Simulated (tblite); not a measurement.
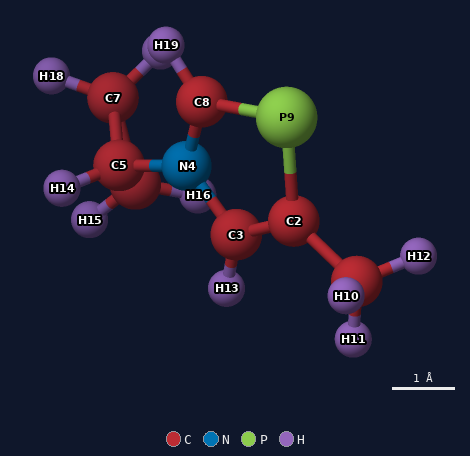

The starting structure (ball-and-stick view, seen at a tilt; atoms are numbered from 1 in the order of the input). Bond lengths as drawn: C–C 1.39 to 1.52 Å, C–H 1.07 to 1.09 Å, C–N 1.37 to 1.49 Å and C–P 1.84 to 1.87 Å.

# Run report: C₇H₁₀NP, geometry relaxation

The run: geometry relaxation of C₇H₁₀NP. Method and program: GFN2-xTB geometry optimisation, gas phase (tblite 0.8.0).

The program's output:
```
step      E/eV     max force
  0    -693.30574    4.592
  1    -693.63849    2.329
  2    -693.74101    1.574
  3    -693.77483    0.501
  4    -693.79260    0.245
  5    -693.80046    0.236
  6    -693.80926    0.316
  7    -693.81943    0.253
  8    -693.82799    0.214
  9    -693.83317    0.155
 10    -693.83644    0.144
 11    -693.83962    0.154
 12    -693.84262    0.127
 13    -693.84450    0.091
 14    -693.84546    0.080
 15    -693.84626    0.101
 16    -693.84731    0.091
 17    -693.84848    0.091
 18    -693.84940    0.063
 19    -693.84996    0.058
 20    -693.85035    0.046
 21    -693.85065    0.040
 22    -693.85089    0.036
 23    -693.85106    0.031
 24    -693.85122    0.033
 25    -693.85145    0.042
 26    -693.85173    0.045
 27    -693.85200    0.032
 28    -693.85220    0.028
 29    -693.85234    0.031
 30    -693.85250    0.035
 31    -693.85269    0.033
 32    -693.85287    0.032
 33    -693.85303    0.032
 34    -693.85316    0.035
 35    -693.85332    0.036
 36    -693.85352    0.031
 37    -693.85371    0.032
 38    -693.85385    0.030
 39    -693.85395    0.026
 40    -693.85405    0.021
 41    -693.85418    0.023
 42    -693.85428    0.021
 43    -693.85436    0.020
 44    -693.85441    0.018
 45    -693.85447    0.020
 46    -693.85452    0.016
 47    -693.85457    0.020
 48    -693.85461    0.016
 49    -693.85464    0.011
 50    -693.85466    0.010
 51    -693.85467    0.007
```

Trajectory as extended XYZ (Å, eV, eV/Å), 6 of the 52 frames kept, from step=0 to step=51:
```
19
Properties=species:S:1:pos:R:3:forces:R:3 step=0 energy=-693.30574
C     3.4300    0.0540   -0.2737   -0.3240  -0.4020   0.0050
C     2.0147    0.4593    0.0108   -0.8020   0.6420   0.3820
C     0.9178   -0.3905    0.1059    0.1580   2.0340   0.0610
N    -0.2613    0.2984    0.3772   -0.1590   0.1370   0.1130
C    -1.5664   -0.3858    0.5617    0.7910   0.6720  -0.8750
C    -2.1563   -1.2770   -0.5171    0.2550   0.5200   0.4590
C    -2.7944    0.0463   -0.2154    0.2070  -0.1810   0.3350
C    -0.0793    1.6433    0.5603    1.8630   0.2530  -0.4240
P     1.6372    2.2592    0.3291   -2.8670  -3.5870   0.0330
H     4.0788    0.3157    0.5645   -0.0340   0.0460  -0.1460
H     3.4935   -1.0259   -0.4340    0.0010   0.0930   0.0360
H     3.7825    0.5495   -1.1767    0.0890   0.0640   0.0760
H     0.8587   -1.4587   -0.0169    0.1730   0.1420  -0.0340
H    -1.7161   -0.6966    1.5812   -0.0010  -0.0370   0.2600
H    -2.6654   -2.1692   -0.1946    0.0400  -0.1000   0.0100
H    -1.6272   -1.3734   -1.4450    0.1530  -0.0300  -0.1530
H    -2.7001    0.8336   -0.9484    0.0560  -0.0110   0.0930
H    -3.7454    0.0338    0.3122    0.2480   0.1210  -0.1140
H    -0.9111    2.2931    0.8116    0.1510  -0.3760  -0.1170
19
Properties=species:S:1:pos:R:3:forces:R:3 step=10 energy=-693.83644
C     3.3803    0.0335   -0.2681    0.0160   0.0320   0.0010
C     1.9753    0.4588    0.0261    0.0210  -0.0170  -0.0250
C     0.8888   -0.3643    0.0830   -0.0030   0.0530   0.0170
N    -0.2769    0.2897    0.3523    0.0050  -0.0330   0.0350
C    -1.5252   -0.3659    0.5564    0.0010   0.0290   0.0000
C    -2.1050   -1.2510   -0.5084    0.0300  -0.0370   0.0590
C    -2.7465    0.0665   -0.2043    0.0050   0.0120   0.0500
C    -0.1047    1.6214    0.5301    0.0300  -0.0390  -0.0030
P     1.5145    2.1444    0.3428    0.0620   0.0090  -0.0280
H     4.0410    0.3140    0.5519   -0.0250  -0.0520   0.0490
H     3.4527   -1.0426   -0.4269   -0.0750   0.0710   0.0220
H     3.7515    0.5466   -1.1552   -0.0340  -0.0460  -0.0480
H     0.8812   -1.4368   -0.0405   -0.0490   0.1330  -0.0280
H    -1.6765   -0.6699    1.5930    0.0050  -0.0040  -0.0890
H    -2.5953   -2.1519   -0.1752   -0.0320  -0.0550  -0.0720
H    -1.5796   -1.3537   -1.4467    0.0370   0.0300   0.0810
H    -2.6577    0.8551   -0.9373    0.0790  -0.0190   0.0670
H    -3.6823    0.0725    0.3327   -0.0360   0.0240  -0.0310
H    -0.9455    2.2429    0.7867   -0.0370  -0.0930  -0.0550
19
Properties=species:S:1:pos:R:3:forces:R:3 step=20 energy=-693.85035
C     3.3682    0.0325   -0.2693    0.0000   0.0030  -0.0010
C     1.9704    0.4757    0.0206   -0.0170   0.0060  -0.0180
C     0.8890   -0.3525    0.0802   -0.0250   0.0030   0.0160
N    -0.2769    0.2873    0.3623   -0.0250  -0.0110   0.0260
C    -1.5207   -0.3749    0.5778   -0.0090  -0.0150  -0.0170
C    -2.0915   -1.2523   -0.4981    0.0250  -0.0070   0.0080
C    -2.7307    0.0672   -0.1914    0.0030   0.0070  -0.0050
C    -0.1153    1.6201    0.5261    0.0130   0.0050  -0.0050
P     1.5001    2.1591    0.3323   -0.0030  -0.0200  -0.0160
H     4.0298    0.2955    0.5551    0.0000  -0.0130   0.0160
H     3.4052   -1.0453   -0.4185   -0.0040   0.0100  -0.0040
H     3.7498    0.5256   -1.1626   -0.0070  -0.0130  -0.0210
H     0.8737   -1.4181   -0.0708    0.0250  -0.0020   0.0170
H    -1.6676   -0.6824    1.6119    0.0020   0.0000  -0.0460
H    -2.5929   -2.1622   -0.2044    0.0070   0.0260   0.0030
H    -1.5386   -1.3358   -1.4219    0.0010   0.0040   0.0190
H    -2.6039    0.8599   -0.9130    0.0120   0.0120   0.0160
H    -3.6817    0.0890    0.3187    0.0160  -0.0240  -0.0090
H    -0.9763    2.2207    0.7571   -0.0150   0.0290   0.0210
19
Properties=species:S:1:pos:R:3:forces:R:3 step=31 energy=-693.85269
C     3.3580    0.0287   -0.2765    0.0100   0.0050  -0.0040
C     1.9638    0.4826    0.0100   -0.0150  -0.0050   0.0020
C     0.8863   -0.3478    0.0920   -0.0180  -0.0070   0.0160
N    -0.2786    0.2895    0.3809   -0.0100   0.0100   0.0110
C    -1.5205   -0.3780    0.5841    0.0020  -0.0150  -0.0030
C    -2.0770   -1.2489   -0.5036   -0.0130   0.0110  -0.0040
C    -2.7221    0.0682   -0.1936   -0.0060  -0.0180  -0.0170
C    -0.1198    1.6251    0.5284   -0.0020   0.0070   0.0040
P     1.4920    2.1667    0.3079   -0.0100   0.0040   0.0000
H     4.0173    0.2862    0.5510    0.0230   0.0000   0.0110
H     3.3856   -1.0493   -0.4220   -0.0030  -0.0110  -0.0060
H     3.7459    0.5136   -1.1706    0.0080   0.0100  -0.0250
H     0.8804   -1.4149   -0.0454   -0.0060  -0.0180   0.0140
H    -1.6750   -0.6994    1.6113    0.0080   0.0090   0.0070
H    -2.5875   -2.1551   -0.2137    0.0230   0.0100  -0.0200
H    -1.5143   -1.3350   -1.4213   -0.0080   0.0210   0.0240
H    -2.5865    0.8742   -0.8989   -0.0020  -0.0140  -0.0030
H    -3.6803    0.0747    0.3028    0.0130   0.0070  -0.0050
H    -0.9776    2.2284    0.7698    0.0080  -0.0080  -0.0040
19
Properties=species:S:1:pos:R:3:forces:R:3 step=41 energy=-693.85418
C     3.3503    0.0255   -0.2871    0.0080  -0.0020   0.0000
C     1.9580    0.4815    0.0080   -0.0040  -0.0130   0.0010
C     0.8828   -0.3497    0.1150   -0.0050  -0.0030   0.0050
N    -0.2806    0.2902    0.4027    0.0010   0.0160   0.0100
C    -1.5233   -0.3790    0.5924   -0.0020   0.0110   0.0080
C    -2.0625   -1.2435   -0.5083   -0.0160   0.0120  -0.0110
C    -2.7179    0.0678   -0.1962   -0.0010  -0.0160  -0.0140
C    -0.1238    1.6275    0.5322   -0.0040   0.0090  -0.0010
P     1.4843    2.1687    0.2858    0.0040   0.0070   0.0090
H     4.0164    0.2778    0.5370    0.0100   0.0040   0.0090
H     3.3734   -1.0524   -0.4348   -0.0030  -0.0120  -0.0050
H     3.7368    0.5096   -1.1828   -0.0120   0.0130  -0.0110
H     0.8744   -1.4198    0.0013    0.0120  -0.0060  -0.0060
H    -1.6851   -0.7043    1.6167   -0.0110  -0.0060   0.0120
H    -2.5676   -2.1582   -0.2386    0.0070   0.0070  -0.0040
H    -1.4871   -1.3095   -1.4193    0.0000  -0.0060   0.0090
H    -2.5770    0.8751   -0.8992   -0.0070  -0.0030   0.0170
H    -3.6814    0.0700    0.2903    0.0150  -0.0010  -0.0080
H    -0.9798    2.2320    0.7775    0.0090  -0.0090  -0.0190
19
Properties=species:S:1:pos:R:3:forces:R:3 step=51 energy=-693.85467
C     3.3473    0.0237   -0.2914    0.0030  -0.0010   0.0010
C     1.9564    0.4781    0.0138    0.0030  -0.0020   0.0010
C     0.8817   -0.3525    0.1282    0.0010   0.0010  -0.0010
N    -0.2813    0.2898    0.4146   -0.0010   0.0020  -0.0040
C    -1.5259   -0.3783    0.5974   -0.0030   0.0060   0.0020
C    -2.0561   -1.2398   -0.5105   -0.0030   0.0000  -0.0030
C    -2.7166    0.0679   -0.1979    0.0010  -0.0030  -0.0020
C    -0.1236    1.6280    0.5328   -0.0030   0.0010  -0.0010
P     1.4846    2.1673    0.2834    0.0000   0.0000   0.0030
H     4.0196    0.2744    0.5285    0.0040   0.0010   0.0000
H     3.3705   -1.0539   -0.4435   -0.0010  -0.0010  -0.0030
H     3.7240    0.5129   -1.1889   -0.0020   0.0010   0.0000
H     0.8755   -1.4230    0.0164   -0.0030   0.0020   0.0050
H    -1.6956   -0.7063    1.6199    0.0030  -0.0020   0.0010
H    -2.5592   -2.1577   -0.2491   -0.0060   0.0010   0.0020
H    -1.4723   -1.3016   -1.4162    0.0020   0.0010  -0.0020
H    -2.5761    0.8799   -0.8952    0.0020  -0.0040   0.0040
H    -3.6823    0.0647    0.2835    0.0050  -0.0020  -0.0030
H    -0.9802    2.2353    0.7668   -0.0030  -0.0010   0.0000
```

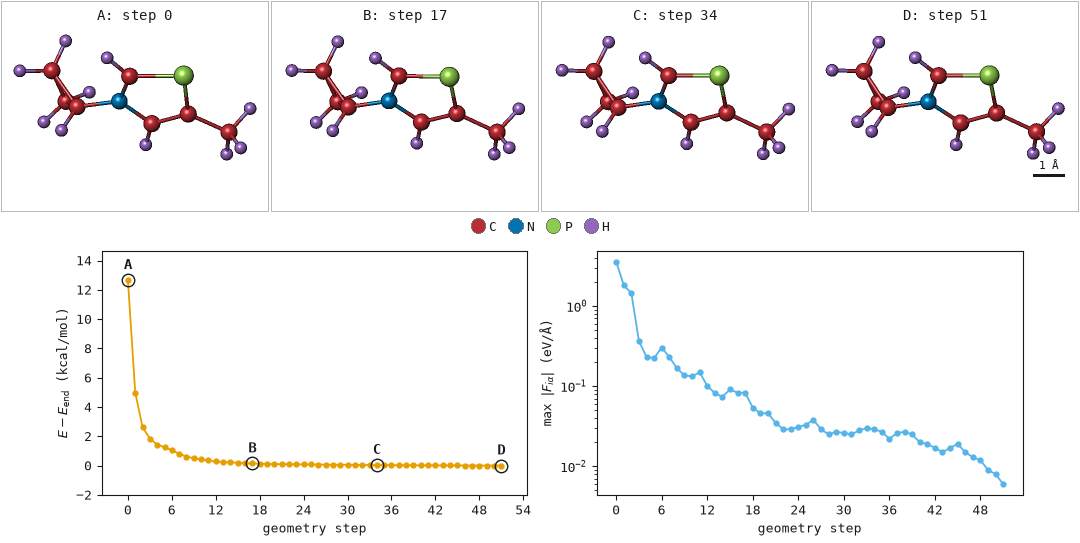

Frames of the relaxation (ball-and-stick view, seen at a tilt) above the curves, on which the letters mark them (steps are counted from 0).

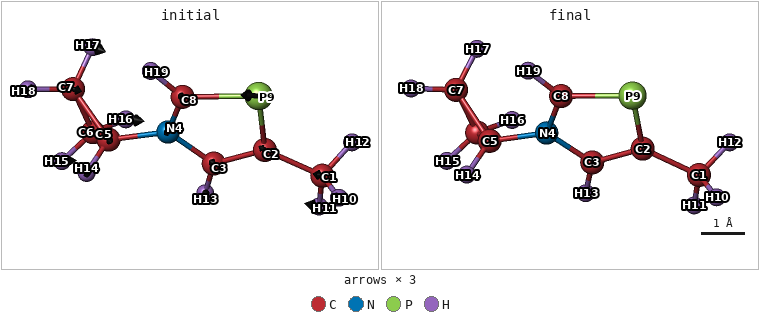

Before (left) and after (right) the relaxation, at one scale (ball-and-stick view, seen at a tilt). The black arrows give the displacements, magnified 3 times. P9 moves most after the best rigid fit: 0.18 Å. Largest moves by element: P 0.18 Å, H 0.17 Å, C 0.11 Å, N 0.04 Å. Among the contacts that change: C8–P9 1.838 → 1.714 Å, C2–P9 1.866 → 1.774 Å, N4–C5 1.485 → 1.424 Å, C3–N4 1.392 → 1.359 Å. Among the angles that change: C1–C2–P9 118.9° → 124.6°, C2–P9–C8 83.5° → 88.4°, P9–C8–H19 123.0° → 126.9°. Over 51 geometry steps the energy falls by 12.7 kcal/mol. Largest force component: 3.6 eV/Å at the start, 0.006 eV/Å at the end. (Atoms are counted from 1 in the order of the input.)

This output came from the following input.

Input file:
```
{"job": {"kind": "relax", "xc": "GFN2-xTB", "basis": "xTB"}, "charge": 0, "multiplicity": 1}
C      3.430000     0.054000    -0.273700
C      2.014700     0.459300     0.010800
C      0.917800    -0.390500     0.105900
N     -0.261300     0.298400     0.377200
C     -1.566400    -0.385800     0.561700
C     -2.156300    -1.277000    -0.517100
C     -2.794400     0.046300    -0.215400
C     -0.079300     1.643300     0.560300
P      1.637200     2.259200     0.329100
H      4.078800     0.315700     0.564500
H      3.493500    -1.025900    -0.434000
H      3.782500     0.549500    -1.176700
H      0.858700    -1.458700    -0.016900
H     -1.716100    -0.696600     1.581200
H     -2.665400    -2.169200    -0.194600
H     -1.627200    -1.373400    -1.445000
H     -2.700100     0.833600    -0.948400
H     -3.745400     0.033800     0.312200
H     -0.911100     2.293100     0.811600
```

The first line tells a small driver script what to run in tblite; the rest is the geometry in Å.

Run as:
```bash
OMP_NUM_THREADS=1 python <driver script> task.json out
```

Summary:

- outcome: converged
- total energy: −693.8547 eV
- hardware: 1 CPU thread, shared host
- peak memory: 0.18 GiB

The GFN2-xTB geometry optimisation behind this (19 atoms in its input) took 0.39 s of wall time on one thread of Arm Neoverse V1. The machine was shared, so the time is rough.
